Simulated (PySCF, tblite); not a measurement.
# C₅H₈O₃: changes of charge

What do calculations give for the changes of charge of C₅H₈O₃ (`CC1COC(=O)OC1`)?

Computed with tblite 0.8.0 and PySCF 2.14.0 and routines of our own; the level stands in each step. Atoms count from 0.

## 1. The starting structure

16 atoms, charge 0, multiplicity 1; geometry from: start built from the parent or by distance geometry.

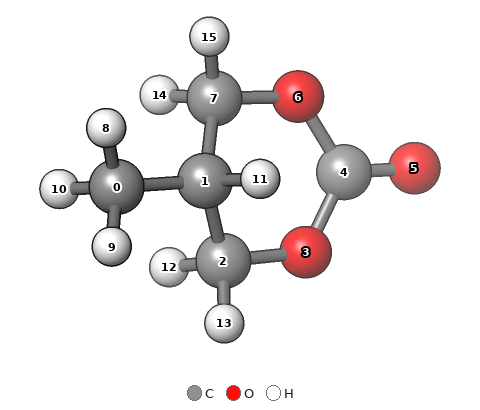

The starting geometry (carbon grey, oxygen red, hydrogen white).

## 2. Optimising the geometry with GFN2-xTB

What the job is given:

```
{"job": {"kind": "relax", "xc": "GFN2-xTB", "basis": "xTB"}, "charge": 0, "multiplicity": 1}
C     -1.876600    -0.411900     0.169700
C     -0.410500    -0.191400     0.358400
C      0.443700    -1.018900    -0.584000
O      1.822300    -0.758200    -0.418900
C      2.321700     0.413400     0.040900
O      3.517600     0.594600     0.147300
O      1.426900     1.401400     0.310500
C      0.025200     1.243500     0.163400
H     -2.459700     0.193900     0.880500
H     -2.173900    -1.457500     0.337400
H     -2.206500    -0.129600    -0.845400
H     -0.134800    -0.496100     1.404200
H      0.171500    -0.787500    -1.616200
H      0.262200    -2.083600    -0.439600
H     -0.263300     1.614300    -0.839800
H     -0.481100     1.891500     0.908600
```

The run is started by

```bash
OMP_NUM_THREADS=1 python redox_run.py task.json out
```

One launch serves the whole session: the jobs run in the order shown.

What it wrote:

```text
step      E/eV     max force
  0    -735.00257    2.298
  1    -735.08275    2.216
  2    -735.10756    0.862
  3    -735.12223    0.481
  4    -735.13455    0.222
  5    -735.13899    0.174
  6    -735.14175    0.105
  7    -735.14298    0.081
  8    -735.14365    0.057
  9    -735.14396    0.045
 10    -735.14422    0.040
 11    -735.14448    0.061
 12    -735.14471    0.055
 13    -735.14487    0.029
 14    -735.14500    0.028
 15    -735.14512    0.030
 16    -735.14523    0.030
 17    -735.14531    0.022
 18    -735.14537    0.018
 19    -735.14541    0.016
 20    -735.14544    0.012
 21    -735.14545    0.008
```

The steps of the relaxation:

```tsv
step	energy from step 0 (eV)	largest force (eV/Å)
0	0.0000	2.2977
1	-0.0802	2.2159
2	-0.1050	0.8618
3	-0.1197	0.4809
4	-0.1320	0.2224
5	-0.1364	0.1736
6	-0.1392	0.1054
7	-0.1404	0.0810
8	-0.1411	0.0569
9	-0.1414	0.0448
10	-0.1417	0.0399
11	-0.1419	0.0611
12	-0.1421	0.0546
13	-0.1423	0.0285
14	-0.1424	0.0281
15	-0.1426	0.0297
16	-0.1427	0.0301
17	-0.1427	0.0222
18	-0.1428	0.0177
19	-0.1428	0.0159
20	-0.1429	0.0116
21	-0.1429	0.0077
```

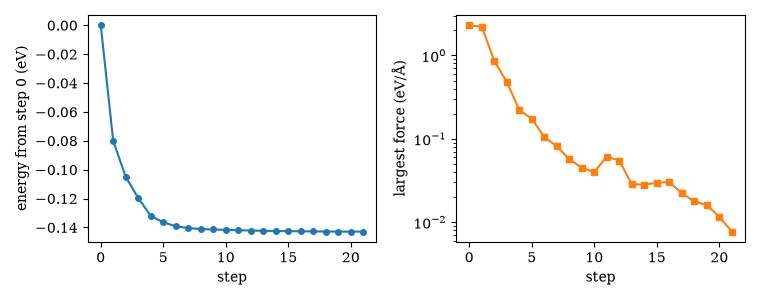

Energy and force, step by step.

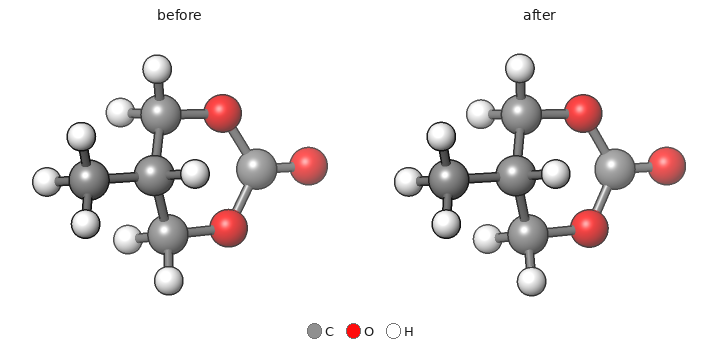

Before and after, at one scale.

Distances of close pairs at the start and the end, largest changes first:

```tsv
bond	before (Å)	after (Å)	change (Å)
C1–H11	1.124	1.096	-0.028
C0–C1	1.495	1.522	+0.027
C4–O6	1.360	1.338	-0.022
C4–O5	1.214	1.193	-0.022
C7–H15	1.110	1.093	-0.017
C0–H10	1.104	1.087	-0.017
O3–C4	1.354	1.338	-0.016
C0–H8	1.101	1.087	-0.014
```

The final coordinates are the input of the step that follows.

## 3. Harmonic vibrations with GFN2-xTB

What the job is given:

```
{"job": {"kind": "ir", "xc": "GFN2-xTB", "basis": "xTB"}, "charge": 0, "multiplicity": 1}
C     -1.895735    -0.406181     0.169090
C     -0.403483    -0.204271     0.389443
C      0.435868    -1.017303    -0.590096
O      1.825085    -0.763203    -0.416206
C      2.282544     0.416348     0.018272
O      3.454943     0.586265     0.156547
O      1.425583     1.400534     0.312177
C      0.018448     1.244424     0.169867
H     -2.464305     0.201146     0.868397
H     -2.160065    -1.449085     0.322678
H     -2.177144    -0.123706    -0.842672
H     -0.134392    -0.498197     1.410278
H      0.158495    -0.772745    -1.623793
H      0.317157    -2.093250    -0.439709
H     -0.274377     1.577959    -0.834219
H     -0.423819     1.919155     0.907125
```

What it wrote:

```text
mode    cm-1     km/mol
  1      99.4      1.87
  2     109.0      0.33
  3     203.8      0.02
  4     224.7      3.81
  5     275.8      1.56
  6     418.2      1.22
  7     429.3      1.00
  8     442.0      2.23
  9     565.3     12.63
 10     694.4     68.55
 11     720.1     15.65
 12     820.1      0.84
 13     902.1      1.40
 14     914.0      7.17
 15     959.4      1.91
 16     987.0      0.04
 17    1047.7     74.47
 18    1114.0    123.52
 19    1132.0      6.83
 20    1137.9    341.32
 21    1143.9     82.36
 22    1162.1      8.00
 23    1190.6     92.15
 24    1239.2      2.60
 25    1280.8      1.98
 26    1303.8     77.42
 27    1334.7     36.36
 28    1347.3      2.22
 29    1415.3      6.10
 30    1467.0      4.70
 31    1478.7      2.17
 32    1492.2      5.94
 33    1492.8      7.78
 34    1798.1    735.53
 35    2904.5      0.82
 36    2907.8     48.30
 37    2947.6     42.10
 38    2971.0     25.56
 39    2971.6      9.71
 40    3041.3     30.80
 41    3048.7     20.92
 42    3052.9     16.76
ZPE 336.079  H(298)-E 358.408  G(298)-E 252.494 kJ/mol  S 355.24 J/(mol K)
```

The strongest bands and the atoms that carry them (share of the mass-weighted mode):

```tsv
cm⁻¹	km/mol	atoms
694	68.5	C4 74 %, O5 11 %
1048	74.5	C7 15 %, C2 15 %, O6 15 %, O3 15 %
1114	123.5	C1 19 %, O6 18 %, O3 18 %, C0 12 %
1138	341.3	C4 40 %, O3 13 %, O6 12 %
1144	82.4	C1 20 %, O6 12 %, O3 12 %, H11 12 %
1191	92.2	H12 24 %, H14 24 %
1304	77.4	H11 23 %, C1 18 %, H15 17 %, H13 17 %
1798	735.5	C4 62 %, O5 37 %
```

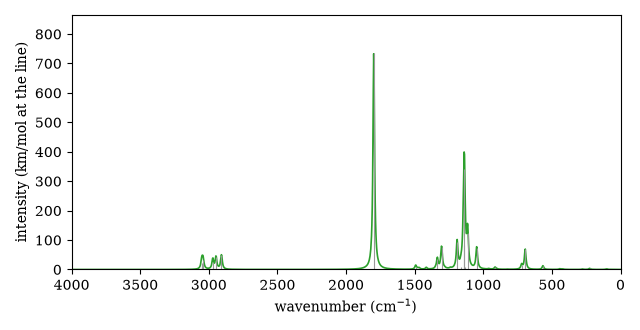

The infrared spectrum from these modes, unscaled. Lines are broadened to a width of 14 cm⁻¹ (Lorentzian).

## 4. Optimising the geometry at PBE0-D3(BJ)/def2-SVPD

The job, as its differences from that of step 3:

```diff
@@ -1,2 +1,2 @@
-{"job": {"kind": "ir", "xc": "GFN2-xTB", "basis": "xTB"}, "charge": 0, "multiplicity": 1}
+{"job": {"xc": "PBE0", "basis": "def2-SVPD", "d3": "d3bj", "grid": 1, "kind": "geom"}, "charge": 0, "multiplicity": 1}
 C     -1.895735    -0.406181     0.169090
```

What it wrote:

```text
step   0  E = -420.29302437  max force = 0.011793
step   1  E = -420.29406000  max force = 0.004826
step   2  E = -420.29332689  max force = 0.003542
step   3  E = -420.29397701  max force = 0.001849
step   4  E = -420.29412764  max force = 0.003981
step   5  E = -420.29410682  max force = 0.004287
step   6  E = -420.29413918  max force = 0.000693
step   7  E = -420.29414898  max force = 0.000070
optimisation converged
```

Run time: 4.6 min. Hardware: 1 thread of Arm Neoverse N1, shared host; peak memory 0.9 GiB.

Along the way: (the energy doesn't fall at every step)

```tsv
step	energy from step 0 (eV)	largest force component (eV/Å)
0	0.0000	0.6064
1	-0.0282	0.2482
2	-0.0082	0.1821
3	-0.0259	0.0951
4	-0.0300	0.2047
5	-0.0295	0.2204
6	-0.0303	0.0356
7	-0.0306	0.0036
```

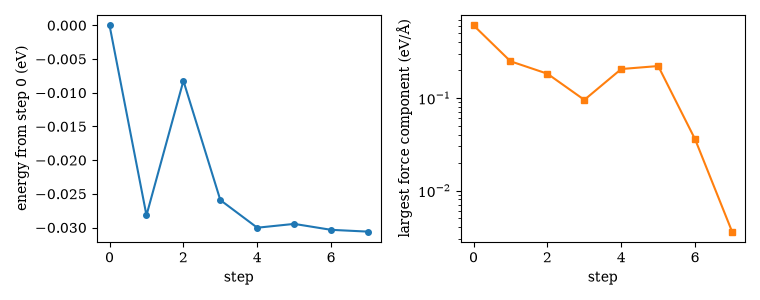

Energy and largest force along the relaxation.

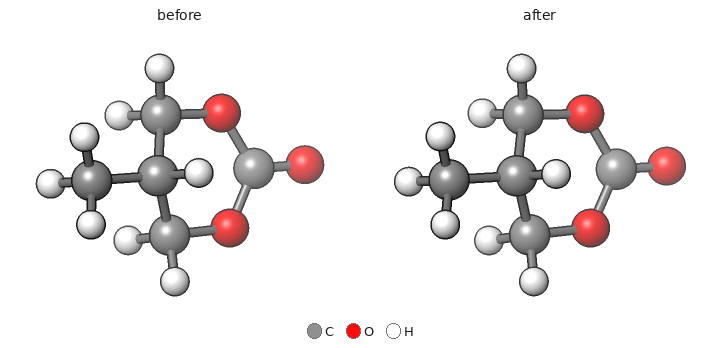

Before and after, at one scale.

Distances of close pairs at the start and the end, largest changes first:

```tsv
bond	before (Å)	after (Å)	change (Å)
C1–C7	1.525	1.512	-0.013
C1–C2	1.525	1.512	-0.013
C0–H10	1.087	1.100	+0.013
C0–H8	1.087	1.098	+0.011
C0–H9	1.087	1.098	+0.011
C1–H11	1.096	1.103	+0.007
C7–H14	1.098	1.103	+0.006
C2–H12	1.098	1.103	+0.005
```

The next job starts from the end point, and lists it.

```tsv
at the end point	value
point group (found at 0.08 Å tolerance)	Cs
rotational constants (GHz, main isotopes)	4.961, 1.536, 1.232
dipole moment (D)	6.46
```

## 5. Single point (C₅H₈O₃): wB97X-D3(BJ)/ma-def2-SVP

Geometry: PBE0-D3(BJ)/def2-SVPD.

What the job is given:

```
{"job": {"kind": "sp", "xc": "wB97X", "basis": "ma-def2-SVP", "d3": "d3bj", "grid": 2}, "charge": 0, "multiplicity": 1}
C     -1.902766    -0.365180     0.094518
C     -0.418151    -0.205261     0.375717
C      0.430433    -1.020491    -0.573714
O      1.818842    -0.783338    -0.376135
C      2.310517     0.384006     0.062170
O      3.487491     0.551094     0.170423
O      1.444151     1.350107     0.397715
C      0.038851     1.227355     0.220086
H     -2.502474     0.237702     0.789502
H     -2.214222    -1.412460     0.205275
H     -2.149532    -0.046001    -0.929109
H     -0.197499    -0.529284     1.406410
H      0.177686    -0.777412    -1.619819
H      0.290301    -2.099437    -0.432245
H     -0.225922     1.609087    -0.780774
H     -0.413756     1.890790     0.967527
```

What it wrote:

```text
coarse grid: 13648 points
cycle   1  E = -420.5781790614  dE =  1.802e+00  |g| = 1.026e+00  |ddm| = 4.953e+00
cycle   2  E = -420.5201046998  dE =  5.807e-02  |g| = 1.246e+00  |ddm| = 2.965e+00
cycle   3  E = -420.7897393475  dE = -2.696e-01  |g| = 1.450e-01  |ddm| = 1.564e+00
cycle   4  E = -420.7930941320  dE = -3.355e-03  |g| = 6.307e-02  |ddm| = 1.888e-01
cycle   5  E = -420.7938485827  dE = -7.545e-04  |g| = 8.361e-03  |ddm| = 7.349e-02
cycle   6  E = -420.7938710443  dE = -2.246e-05  |g| = 3.176e-03  |ddm| = 2.257e-02
cycle   7  E = -420.7938744962  dE = -3.452e-06  |g| = 9.087e-04  |ddm| = 8.319e-03
final grid: 132640 points
cycle   8  E = -420.8751982902  dE = -3.449e-05  |g| = 8.477e-03  |ddm| = 5.044e-02
cycle   9  E = -420.8751984816  dE = -1.914e-07  |g| = 8.732e-03  |ddm| = 1.634e-02
cycle  10  E = -420.8752115867  dE = -1.311e-05  |g| = 4.252e-04  |ddm| = 8.540e-03
cycle  11  E = -420.8752116106  dE = -2.384e-08  |g| = 3.205e-04  |ddm| = 8.521e-04
cycle  12  E = -420.8752116294  dE = -1.880e-08  |g| = 7.147e-05  |ddm| = 4.737e-04
cycle  13  E = -420.8752116305  dE = -1.134e-09  |g| = 1.367e-05  |ddm| = 1.002e-04
converged SCF energy = -420.8752116305
```

It took 23 s on 1 thread of Arm Neoverse N1, shared host; peak memory 0.69 GiB.

## 6. Single point (C5H8O3+ (doublet)): wB97X-D3(BJ)/ma-def2-SVP

Geometry: PBE0-D3(BJ)/def2-SVPD, that of another charge or spin state.

The job, as its differences from that of step 5:

```diff
@@ -1,2 +1,2 @@
-{"job": {"kind": "sp", "xc": "wB97X", "basis": "ma-def2-SVP", "d3": "d3bj", "grid": 2}, "charge": 0, "multiplicity": 1}
+{"job": {"kind": "sp", "xc": "wB97X", "basis": "ma-def2-SVP", "d3": "d3bj", "grid": 2}, "charge": 1, "multiplicity": 2}
 C     -1.902766    -0.365180     0.094518
```

What it wrote:

```text
final grid: 132640 points
cycle   1  E = -420.4756124709  dE = -1.066e-10  |g| = 7.600e-06  |ddm| = 2.055e-05
converged SCF energy = -420.4756124709
```

Run time: 2.7 min. Hardware: 1 thread of Arm Neoverse N1, shared host; peak memory 0.82 GiB.

## 7. Optimising the geometry with GFN2-xTB

This step treats C5H8O3+ (doublet), labelled `CC1COC(=O)[O+]C1` (the label fixes atoms and charge, not where charge and spin sit).

What the job is given:

```
{"job": {"kind": "relax", "xc": "GFN2-xTB", "basis": "xTB"}, "charge": 1, "multiplicity": 2}
C     -1.886500    -0.371300     0.089200
C     -0.428900    -0.196600     0.352700
C      0.447900    -1.028100    -0.570500
O      1.816300    -0.768700    -0.396700
C      2.307300     0.380200     0.073500
O      3.476500     0.549400     0.161600
O      1.444600     1.355900     0.386700
C      0.050300     1.236400     0.225100
H     -2.493500     0.230900     0.788300
H     -2.223600    -1.415100     0.210600
H     -2.156400    -0.050000    -0.936000
H     -0.206000    -0.536000     1.406300
H      0.166500    -0.775100    -1.603200
H      0.297700    -2.101400    -0.441100
H     -0.233400     1.626000    -0.780300
H     -0.420100     1.892700     0.988500
```

What it wrote:

```text
step      E/eV     max force
  0    -720.29295    1.921
  1    -720.37458    0.892
  2    -720.39839    0.871
  3    -720.41980    0.436
  4    -720.43713    0.229
  5    -720.44394    0.212
  6    -720.44660    0.157
  7    -720.44881    0.111
  8    -720.45059    0.138
  9    -720.45159    0.076
 10    -720.45202    0.064
 11    -720.45229    0.055
 12    -720.45251    0.058
 13    -720.45265    0.033
 14    -720.45273    0.035
 15    -720.45281    0.037
 16    -720.45289    0.036
 17    -720.45295    0.025
 18    -720.45299    0.015
 19    -720.45302    0.016
 20    -720.45306    0.026
 21    -720.45311    0.026
 22    -720.45314    0.012
 23    -720.45317    0.016
 24    -720.45321    0.025
 25    -720.45328    0.041
 26    -720.45336    0.041
 27    -720.45343    0.022
 28    -720.45347    0.018
 29    -720.45351    0.021
 30    -720.45356    0.028
 31    -720.45361    0.019
 32    -720.45363    0.010
```

The steps of the relaxation:

```tsv
step	energy from step 0 (eV)	largest force (eV/Å)
0	0.0000	1.9211
1	-0.0816	0.8916
2	-0.1054	0.8710
3	-0.1268	0.4364
4	-0.1442	0.2287
5	-0.1510	0.2122
6	-0.1536	0.1572
7	-0.1559	0.1110
8	-0.1576	0.1385
9	-0.1586	0.0765
10	-0.1591	0.0643
11	-0.1593	0.0549
12	-0.1596	0.0582
13	-0.1597	0.0330
14	-0.1598	0.0348
15	-0.1599	0.0367
16	-0.1599	0.0356
17	-0.1600	0.0249
18	-0.1600	0.0153
19	-0.1601	0.0161
20	-0.1601	0.0265
21	-0.1602	0.0255
22	-0.1602	0.0118
23	-0.1602	0.0159
24	-0.1603	0.0248
25	-0.1603	0.0411
26	-0.1604	0.0411
27	-0.1605	0.0221
28	-0.1605	0.0185
29	-0.1606	0.0210
30	-0.1606	0.0278
31	-0.1607	0.0188
32	-0.1607	0.0099
```

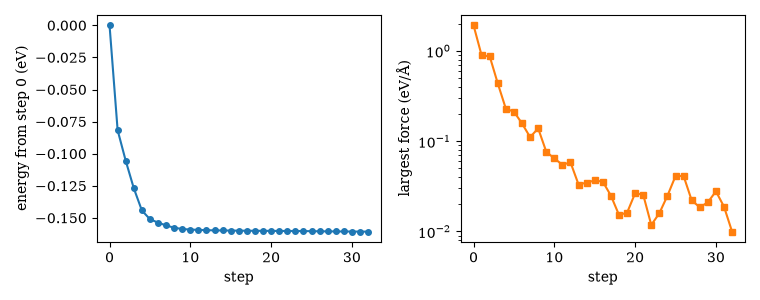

Energy and force, step by step.

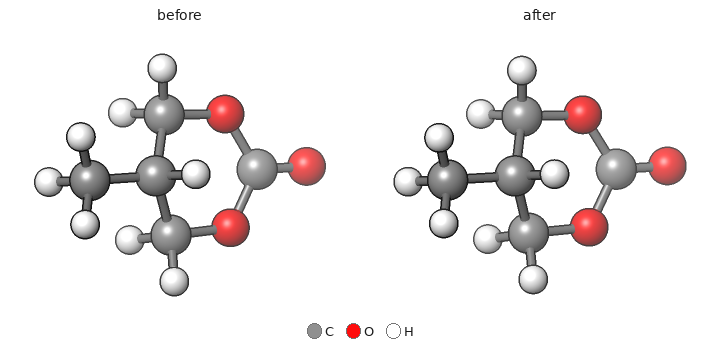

Before and after, at one scale.

Distances of close pairs at the start and the end, largest changes first:

```tsv
bond	before (Å)	after (Å)	change (Å)
C1–H11	1.129	1.094	-0.035
C1–C7	1.516	1.549	+0.032
C1–C2	1.521	1.548	+0.028
C0–H10	1.108	1.087	-0.021
O6–C7	1.409	1.392	-0.017
C7–H14	1.115	1.099	-0.016
C0–H8	1.104	1.092	-0.013
C0–H9	1.104	1.092	-0.012
```

The next job starts from the end point, and lists it.

## 8. Vibrational analysis with GFN2-xTB

What the job is given:

```
{"job": {"kind": "ir", "xc": "GFN2-xTB", "basis": "xTB"}, "charge": 1, "multiplicity": 2}
C     -1.915547    -0.371152     0.100225
C     -0.451686    -0.222306     0.403550
C      0.449850    -0.975859    -0.604708
O      1.807767    -0.765110    -0.381968
C      2.325584     0.386952     0.065001
O      3.489448     0.538499     0.216155
O      1.436614     1.344308     0.361919
C      0.062507     1.220908     0.176495
H     -2.519991     0.201897     0.806044
H     -2.238219    -1.405486     0.234420
H     -2.158416    -0.054350    -0.910707
H     -0.215466    -0.542916     1.422779
H      0.187241    -0.738108    -1.644696
H      0.308808    -2.056232    -0.438768
H     -0.230399     1.607942    -0.809136
H     -0.379343     1.860175     0.958120
```

What it wrote:

```text
mode    cm-1     km/mol
  1      99.1      1.23
  2     141.8      0.25
  3     189.2      0.23
  4     223.5      9.40
  5     285.6      2.79
  6     415.3      0.36
  7     437.4      2.87
  8     438.9      6.72
  9     538.3     17.34
 10     645.0     52.97
 11     675.5      6.55
 12     789.4     64.04
 13     811.4     13.60
 14     861.8     17.70
 15     896.1      7.58
 16     923.1      5.28
 17     951.4    117.22
 18     986.8     85.88
 19    1071.3     25.24
 20    1077.6     37.76
 21    1101.3     17.28
 22    1113.8     17.05
 23    1130.9     36.69
 24    1166.4     59.72
 25    1166.8     77.44
 26    1237.0      0.84
 27    1240.7      8.01
 28    1274.5     76.21
 29    1354.9      1.30
 30    1368.5    158.01
 31    1375.0    303.40
 32    1376.2     56.18
 33    1438.3     45.50
 34    1708.5     40.30
 35    2849.1    201.63
 36    2854.1      9.21
 37    2910.8     10.56
 38    2913.2      1.26
 39    2967.7      1.16
 40    2974.2     17.98
 41    3005.2    198.39
 42    3060.5      7.65
ZPE 323.269  H(298)-E 346.020  G(298)-E 238.018 kJ/mol  S 362.24 J/(mol K)
```

Which atoms move in the most intense modes:

```tsv
cm⁻¹	km/mol	atoms
951	117.2	H8 22 %, H9 21 %, C0 13 %
987	85.9	C4 61 %, O3 10 %, O6 10 %
1167	77.4	H13 28 %, H15 14 %, O6 11 %, O3 11 %
1274	76.2	H11 51 %, C1 22 %
1368	158.0	H12 17 %, H8 16 %, H9 16 %, H14 15 %
1375	303.4	H9 26 %, H8 25 %, H12 11 %
2849	201.6	H15 58 %, H13 35 %
3005	198.4	H8 48 %, H9 47 %
```

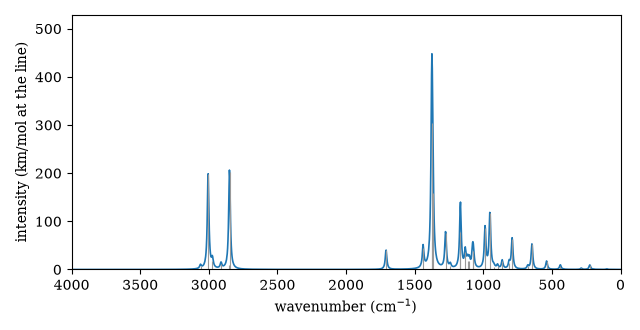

The infrared spectrum from these modes, unscaled. Lines are broadened to a width of 14 cm⁻¹ (Lorentzian).

## 9. Geometry optimisation at PBE0-D3(BJ)/def2-SVPD

This step treats C5H8O3+ (doublet), labelled `CC1COC(=O)[O+]C1` (the label fixes atoms and charge, not where charge and spin sit).

The job, as its differences from that of step 8:

```diff
@@ -1,2 +1,2 @@
-{"job": {"kind": "ir", "xc": "GFN2-xTB", "basis": "xTB"}, "charge": 1, "multiplicity": 2}
+{"job": {"xc": "PBE0", "basis": "def2-SVPD", "d3": "d3bj", "grid": 1, "kind": "geom"}, "charge": 1, "multiplicity": 2}
 C     -1.915547    -0.371152     0.100225
```

What it wrote:

```text
step   0  E = -419.90220219  max force = 0.028716
step   1  E = -419.90457949  max force = 0.048262
step   2  E = -419.87036850  max force = 0.139230
step   3  E = -419.90808311  max force = 0.049548
step   4  E = -419.91673966  max force = 0.074262
step   5  E = -419.92447271  max force = 0.024828
step   6  E = -419.92933601  max force = 0.013795
step   7  E = -419.93074108  max force = 0.005663
step   8  E = -419.93082831  max force = 0.003264
step   9  E = -419.93085243  max force = 0.002114
step  10  E = -419.93086089  max force = 0.000629
step  11  E = -419.93086207  max force = 0.000262
optimisation converged
```

It took 14 min on 1 thread of Arm Neoverse N1, shared host; peak memory 0.92 GiB.

Along the way: (the energy doesn't fall at every step)

```tsv
step	energy from step 0 (eV)	largest force component (eV/Å)
0	0.0000	1.4766
1	-0.0647	2.4817
2	0.8662	7.1595
3	-0.1600	2.5479
4	-0.3956	3.8187
5	-0.6060	1.2767
6	-0.7383	0.7094
7	-0.7766	0.2912
8	-0.7790	0.1678
9	-0.7796	0.1087
10	-0.7798	0.0323
11	-0.7799	0.0135
```

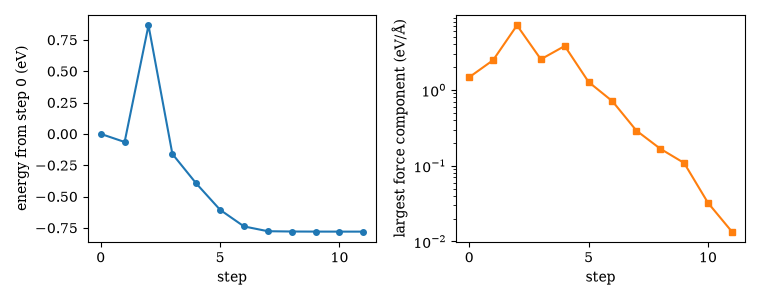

Energy and force, step by step.

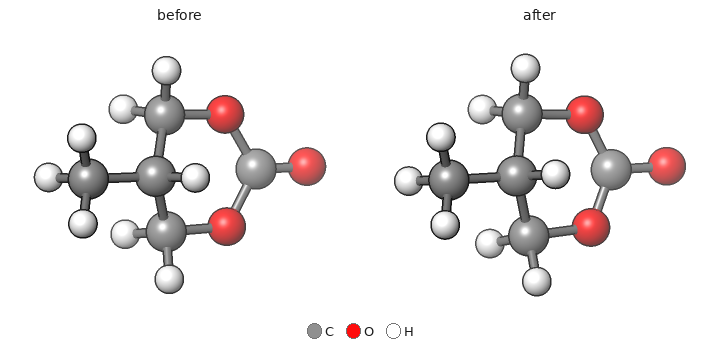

Before and after, at one scale.

Close pairs (by a distance rule), those that changed most:

```tsv
bond	before (Å)	after (Å)	change (Å)
C4–O5	1.183	1.299	+0.116
O6–C7	1.392	1.479	+0.087
C2–O3	1.392	1.478	+0.086
O3–C4	1.340	1.265	-0.075
C4–O6	1.340	1.265	-0.075
C1–C7	1.549	1.513	-0.036
C1–C2	1.548	1.513	-0.035
C0–C1	1.502	1.525	+0.023
```

The final coordinates are the input of the step that follows.

```tsv
at the end point	value
point group (found at 0.08 Å tolerance)	Cs
rotational constants (GHz, main isotopes)	4.909, 1.543, 1.234
⟨S²⟩	0.754
```

[end of part 1 of 3]
